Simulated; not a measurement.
**C3H3FO2: density, localisation and related maps**

Input file:

```
crystal:
  periodic: [false, false, false]
  atoms:
    - {symbol: C, position_ang: [-1.516254, -1.765634, 1.128858]}
    - {symbol: C, position_ang: [-1.740379, -0.624212, 0.191430]}
    - {symbol: C, position_ang: [-0.614279, 0.257102, -0.147138]}
    - {symbol: F, position_ang: [0.580282, 0.053154, 0.429712]}
    - {symbol: O, position_ang: [-2.298335, -2.052800, 1.992694]}
    - {symbol: O, position_ang: [-1.013931, -0.684868, -1.045132]}
    - {symbol: H, position_ang: [-0.562562, -2.323327, 0.960376]}
    - {symbol: H, position_ang: [-2.770039, -0.249071, 0.137223]}
    - {symbol: H, position_ang: [-0.752331, 1.313516, -0.412380]}
basis:
  gaussian: {orbitals: def2-TZVPD}
hamiltonian: {xc: {name: PBE0}}
output: {forces: true, orbitals: {seedname: orbitals}}
```

Launched as:

```sh
dft run input.yaml --threads 2 --pin off --max-ram 5220MiB --events-out events.jsonl --progress --plain --runs-dir runs
```

Geometry: PBE0-D3(BJ)/def2-SVP.

All numbers below come from isolated molecule in a Gaussian basis; Kohn-Sham density functional theory, functional PBE0.

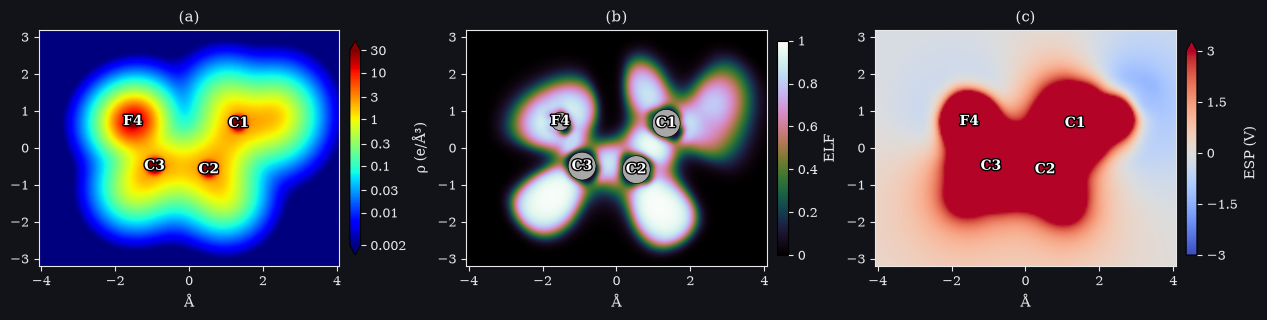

Figure 1. (a) total electron density; (b) electron localisation function; (c) electrostatic potential on the plane of atoms C2, C3 and F4. Grey discs cover the atomic cores in the ELF map.

**What does the map show?**

- The section cuts through C and F sites.
- C–F (1.34 Å): the density is about 2.3 e/Å³ at the midpoint; the ELF peaks at about 0.85 between the atoms: a shared but strongly polarised pair.
- C–C (1.47 Å): ρ at the midpoint is about 1.7 e/Å³; the ELF peaks at about 0.85 between the atoms, as expected for localised, covalent bonding.
- The ELF also peaks beside F4 and O5, away from the bonds: lone-pair regions.
- In this plane, outside the dense part of the molecule, the potential is most negative (−1.3 V) near O5, which lies off the plane.

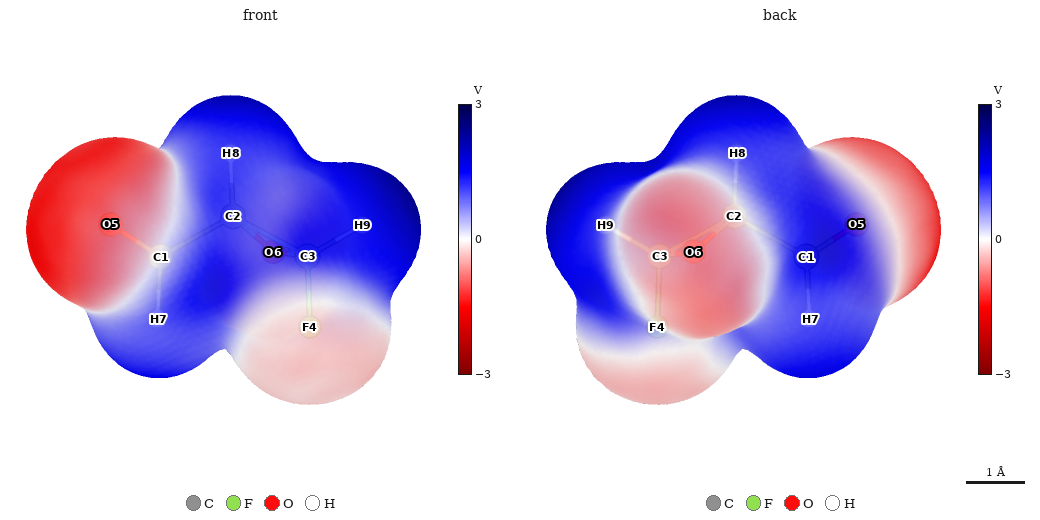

Figure 2. The molecular electrostatic potential painted on the density surface at 0.004 e/bohr³, seen from the front and from behind; the colour scale runs from red (negative) to blue (positive).

**Which sites attract a positive test charge, and which a negative one?**

A positive charge is drawn to the negative regions and a negative charge to the positive ones. The most negative region (about −1.5 V, or −35 kcal/mol for a unit charge) lies over O5, the most positive (about +2.3 V, or +53 kcal/mol for a unit charge) over H9. O5 is a likely acceptor of a hydrogen bond.

**How polar is the molecule by this calculation?**

Its dipole moment is 2.23 D.

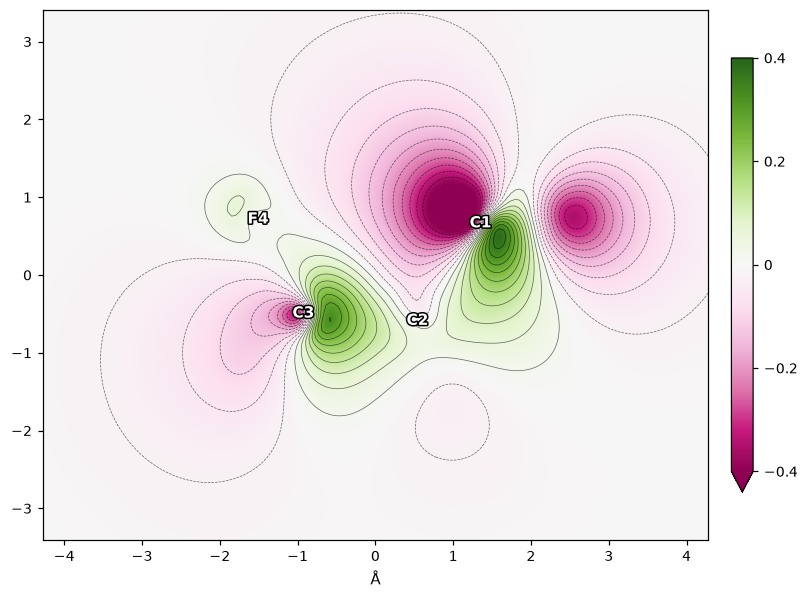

Figure 3. The LUMO on the plane of atoms C2, C3 and F4 (values in Å⁻³ᐟ²; the overall sign is arbitrary).

**Where does this orbital lie, and at what energy?**

Its weight (Hirshfeld) is mainly on C1 (about 40 %), O5 (about 30 %), C2 (about 10 %) and C3 (about 5 %); π-antibonding (π*) across C1–O5. Its energy is −1.61 eV.

The run behind this (9 atoms in its input) took 16 s (wall time) on 2 threads of AMD EPYC (Zen 3). The host was shared, and the program was a development build.
